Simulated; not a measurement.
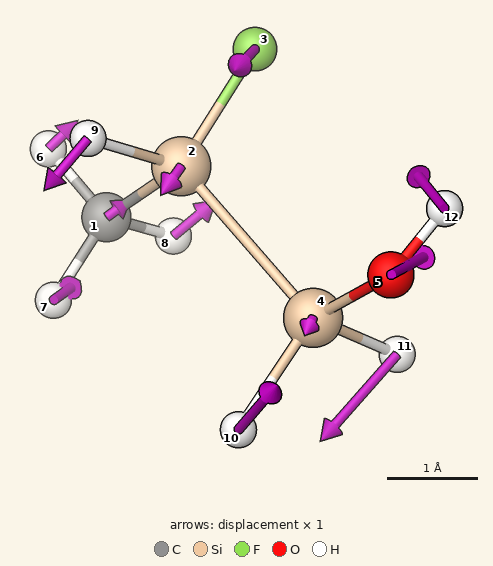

A relaxation of CH7FOSi2 (coarse preliminary run). The starting structure is drawn; purple arrows show the displacements, at their true length. The two geometries are superimposed by the best rigid fit.

The picture is a ball-and-stick view, seen from a free direction.

The start comes from a force field.

All numbers below come from an electronic-structure code, RKS PBE-D4/def2-SVP. (force threshold 0.03 eV/Å; at most 200 steps)

Question: Describe the change and its energy.

Answer: The energy falls by 27.2 kJ/mol in 42 geometry steps. The largest force component goes from 2.5 to 0.015 eV/Å. The forces were under the threshold at step 21 (counted from 0), but the run went on from there. The largest move after the best rigid fit is that of H11, 1.36 Å. By element the largest moves are H 1.36 Å, O 1.30 Å, F 0.93 Å, Si 0.46 Å, C 0.36 Å. Among the contacts that change: Si2–F3 1.572 → 1.670 Å, C1–H6 1.059 → 1.109 Å, Si4–O5 1.648 → 1.692 Å, Si4–H10 1.551 → 1.509 Å. Among the angles between lasting bonds that change: Si2–Si4–O5 112.2° → 101.2°, F3–Si2–Si4 109.3° → 98.4°, Si4–Si2–H9 111.2° → 117.1°. Among other motions, groups turn about Si4–O5 by about 85°, Si2–Si4 by about 75°. The run took 38 s on 4 threads of Intel Xeon Platinum 8488C (shared host).
